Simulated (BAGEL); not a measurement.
# SO3 (sulfur trioxide) at FCI/STO-3G (density fitting with cc-pvqz-jkfit)

Aim: the vertical electron affinity of SO3 (sulfur trioxide) at FCI/STO-3G (density fitting with cc-pvqz-jkfit), from 2 runs. 

The calculation is run with BAGEL 1.2.2.

4 further runs of the same task are left out: 3 that didn't finish, 1 set aside as unsound or not needed.

### 1 The molecule

The species is SO3 (4 atoms), meant as a singlet with charge 0. SMILES: `O=S(=O)=O`. The coordinates come from a PBE0-D4/def2-TZVP relaxation.

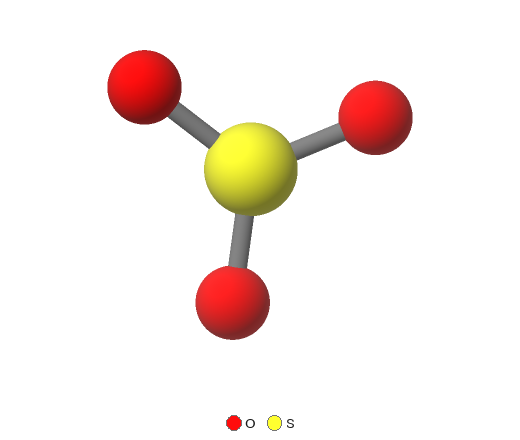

The structure, seen from a chosen angle (oxygen red, sulfur yellow).

### 2 The energy at FCI/STO-3G (density fitting with cc-pvqz-jkfit)

The input, input.json:

```json
{ "bagel": [

{
  "title": "molecule",
  "basis": "sto-3g",
  "df_basis": "cc-pvqz-jkfit",
  "angstrom": "true",
  "geometry": [
    { "atom": "O", "xyz": [      -1.121570,      -0.684610,       0.536720 ] },
    { "atom": "S", "xyz": [       0.000010,      -0.000030,      -0.000040 ] },
    { "atom": "O", "xyz": [       1.308940,      -0.327680,       0.440460 ] },
    { "atom": "O", "xyz": [      -0.187380,       1.012320,      -0.977150 ] }
  ]
},

{ "title": "hf" },

{ "title": "fci", "nstate": 1, "ncore": 8 }

]}
```

Run with:

```bash
BAGEL_NUM_THREADS=1 BAGEL input.json > input.out
```

Standard output:

```text
* using 1 threads per process

  ===============================================================
  ===============================================================

  *** Geometry ***

  { "atom" : "O", "xyz" : [     -2.119460,     -1.293725,      1.014254 ] },
  { "atom" : "S", "xyz" : [      0.000019,     -0.000057,     -0.000076 ] },
  { "atom" : "O", "xyz" : [      2.473538,     -0.619225,      0.832349 ] },
  { "atom" : "O", "xyz" : [     -0.354097,      1.913008,     -1.846546 ] },

  Number of auxiliary basis functions:      466

  Since a DF basis is specified, we compute 2- and 3-index integrals:
    o Being stored without compression. Storage requirement is 0.002 GB

  Number of basis functions:       24
  Number of electrons      :       40

    * METHOD: MOLECULE                             0.14

  *** RHF ***

  === Nuclear Repulsion ===
   184.4889543587

      * DIIS with orbital gradients will be used.

  === RHF iteration (sto-3g) ===
      0       -613.95277194          0.03760416           0.01
      1       -614.21436024          0.01031415           0.01
      2       -614.23303789          0.00121729           0.01
      3       -614.23386276          0.00024710           0.01
      4       -614.23389579          0.00005520           0.01
      5       -614.23389686          0.00000517           0.01
      6       -614.23389687          0.00000112           0.01
      7       -614.23389687          0.00000052           0.01
      8       -614.23389687          0.00000004           0.01
      9       -614.23389687          0.00000001           0.01
    * SCF iteration converged.

    * Permanent dipole moment:
           (   -0.000033,     0.000075,     0.000102) a.u.

    * METHOD: HF                                   0.16

  ---------------------------
        FCI calculation
  ---------------------------

  Performs exactly the same way as Knowles & Handy 1984 CPL

  o alpha-beta strings
      length:          3640
  o size of the space
      determinant space:  3312400
      spin-adapted space: 866320

  o single displacement lists (alpha)
      length:        109200
  o single displacement lists (beta)
      length:        109200

     guess   0:   closed 111111111111....     open ................

  === FCI iteration ===

      0  0      -614.23389687     3.46e-04      9.51
      1  0      -614.41855655     2.01e-04      9.53
      2  0      -614.46574065     1.08e-04      9.45
      3  0      -614.47667418     6.06e-05      9.68
      4  0      -614.47990107     3.47e-05      9.68
      5  0      -614.48085849     2.12e-05      9.64
      6  0      -614.48117560     1.13e-05      9.56
      7  0      -614.48125397     6.30e-06      9.54
      8  0      -614.48127652     2.79e-06      9.61
      9  0      -614.48128201     1.38e-06      9.78
     10  0      -614.48128326     8.05e-07      9.81
     11  0      -614.48128365     4.12e-07      9.62
     12  0      -614.48128377     2.44e-07      9.83
     13  0      -614.48128381     1.36e-07      9.70
     14  0      -614.48128383     7.99e-08      9.70
     15  0      -614.48128383     4.47e-08      9.80
     16  0      -614.48128383     2.59e-08      9.81
     17  0      -614.48128383     1.68e-08     10.02
     18  0      -614.48128383     1.06e-08      9.91
     19  0      -614.48128383     6.57e-09      9.77
    ** throwing out 1 trial vectors **
     20  0      -614.48128383     3.60e-09     10.05
    ** throwing out 1 trial vectors **
     21  0      -614.48128383     1.91e-09      9.92
    ** throwing out 1 trial vectors **
     22  0      -614.48128383     1.01e-09      9.96
    ** throwing out 1 trial vectors **
     23  0      -614.48128383     5.51e-10      9.92
    ** throwing out 1 trial vectors **
     24  0      -614.48128383     3.09e-10      9.73
    ** throwing out 1 trial vectors **
     25  0      -614.48128383     1.69e-10      9.62
    ** throwing out 1 trial vectors **
     26  0 *    -614.48128383     9.83e-11      8.80

     * ci vector, state   0, <S^2> = -0.0000
       222222222222....    -0.8987505527
       22222222222.2...     0.1404323386
       2222222222.22...     0.1404286047
       2222b2222222a...     0.0722320627
       2222a2222222b...     0.0722320627
       22222222a2b2ab..    -0.0652385149
       22222222b2a2ba..    -0.0652385149
       222222222a2bab..    -0.0652369713
       222222222b2aba..    -0.0652369713
       22222222a2a2bb..    -0.0542983712
       22222222b2b2aa..    -0.0542983712
       222222222a2abb..    -0.0542970207
       222222222b2baa..    -0.0542970207

    * METHOD: FCI                                264.46

  ===============================================================
```

It took 4.4 min on 1 thread of Arm Neoverse V1, shared host; peak memory 7.9 GiB.

### 3 The doublet anion

The input, input.json:

```json
{ "bagel" : [

{
  "title" : "molecule",
  "basis" : "sto-3g",
  "df_basis" : "cc-pvqz-jkfit",
  "angstrom" : true,
  "geometry" : [
    { "atom" : "O", "xyz" : [   -1.121570,   -0.684610,    0.536720 ] },
    { "atom" : "S", "xyz" : [    0.000010,   -0.000030,   -0.000040 ] },
    { "atom" : "O", "xyz" : [    1.308940,   -0.327680,    0.440460 ] },
    { "atom" : "O", "xyz" : [   -0.187380,    1.012320,   -0.977150 ] }
  ]
},
{ "title" : "hf" },
{ "title" : "fci", "nstate" : 1, "charge" : -1, "ncore" : 8, "nspin" : 1 }

]}
```

Run with:

```bash
BAGEL_NUM_THREADS=1 BAGEL input.json > input.out
```

Standard output:

```text
* using 1 threads per process

  ===============================================================
  ===============================================================

  *** Geometry ***

  { "atom" : "O", "xyz" : [     -2.119460,     -1.293725,      1.014254 ] },
  { "atom" : "S", "xyz" : [      0.000019,     -0.000057,     -0.000076 ] },
  { "atom" : "O", "xyz" : [      2.473538,     -0.619225,      0.832349 ] },
  { "atom" : "O", "xyz" : [     -0.354097,      1.913008,     -1.846546 ] },

  Number of auxiliary basis functions:      466

  Since a DF basis is specified, we compute 2- and 3-index integrals:
    o Being stored without compression. Storage requirement is 0.002 GB

  Number of basis functions:       24
  Number of electrons      :       40

    * METHOD: MOLECULE                             0.14

  *** RHF ***

  === Nuclear Repulsion ===
   184.4889543587

      * DIIS with orbital gradients will be used.

  === RHF iteration (sto-3g) ===
      0       -613.95277194          0.03760416           0.01
      1       -614.21436024          0.01031415           0.01
      2       -614.23303789          0.00121729           0.01
      3       -614.23386276          0.00024710           0.01
      4       -614.23389579          0.00005520           0.01
      5       -614.23389686          0.00000517           0.01
      6       -614.23389687          0.00000112           0.01
      7       -614.23389687          0.00000052           0.01
      8       -614.23389687          0.00000004           0.01
      9       -614.23389687          0.00000001           0.01
    * SCF iteration converged.

    * Permanent dipole moment:
           (   -0.000033,     0.000075,     0.000102) a.u.

    * METHOD: HF                                   0.17

  ---------------------------
        FCI calculation
  ---------------------------

  Performs exactly the same way as Knowles & Handy 1984 CPL

  o alpha-beta strings
      length:          2380
  o size of the space
      determinant space:  1019200
      spin-adapted space: 495040

  o single displacement lists (alpha)
      length:         29120
  o single displacement lists (beta)
      length:        109200

     guess   0:   closed 111111111111....     open ............1...

  === FCI iteration ===

      0  0      -614.07960355     5.01e-04      3.00
      1  0      -614.20424197     2.42e-04      2.97
      2  0      -614.22581211     1.11e-04      3.04
      3  0      -614.22970679     5.56e-05      3.02
      4  0      -614.23061969     2.96e-05      3.02
      5  0      -614.23083553     1.49e-05      3.03
      6  0      -614.23088513     7.06e-06      3.00
      7  0      -614.23089374     2.81e-06      3.01
      8  0      -614.23089565     1.15e-06      2.94
      9  0      -614.23089598     5.51e-07      2.97
     10  0      -614.23089605     2.73e-07      3.02
     11  0      -614.23089607     1.27e-07      2.97
     12  0      -614.23089607     6.92e-08      3.05
     13  0      -614.23089607     3.25e-08      2.95
     14  0      -614.23089607     1.61e-08      2.95
     15  0      -614.23089607     9.34e-09      2.96
     16  0      -614.23089607     5.56e-09      2.99
     17  0      -614.23089607     3.22e-09      3.02
     18  0      -614.23089607     1.85e-09      3.02
     19  0      -614.23089607     1.01e-09      3.00
    ** throwing out 1 trial vectors **
     20  0      -614.23089607     5.94e-10      3.03
    ** throwing out 1 trial vectors **
     21  0      -614.23089607     3.40e-10      3.10
    ** throwing out 1 trial vectors **
     22  0      -614.23089607     2.12e-10      3.17
    ** throwing out 1 trial vectors **
     23  0      -614.23089607     1.47e-10      3.11
    ** throwing out 1 trial vectors **
     24  0      -614.23089607     1.02e-10      3.05
    ** throwing out 1 trial vectors **
     25  0 *    -614.23089607     6.49e-11      2.91

     * ci vector, state   0, <S^2> = 0.7500
       222222222222a...     0.9426352785
       22222222b2a22a..    -0.0823405534
       222222222b2a2a..    -0.0823390441
       22222222a2a22b..     0.0696217405
       222222222a2a2b..     0.0696204584

    * METHOD: FCI                                 79.06

  ===============================================================
```

It took 80 s on 1 thread of Arm Neoverse V1, shared host; peak memory 2.5 GiB.

### 4 Summary of results

Level: FCI/STO-3G (density fitting with cc-pvqz-jkfit), 8 core orbitals frozen.

| quantity | value |
| --- | --- |
| singlet SO3: total energy | -614.48128 Eh |
| doublet anion: total energy | -614.23090 Eh |
| vertical electron affinity (to the doublet anion) | -6.813 eV |

What this shows: The anion lies 6.81 eV (157 kcal/mol) above the neutral: the electron isn't bound at this level, and such a value depends on the basis. Without diffuse functions anions come out too high. In a minimal basis such a difference can be off by several eV, whatever the method.
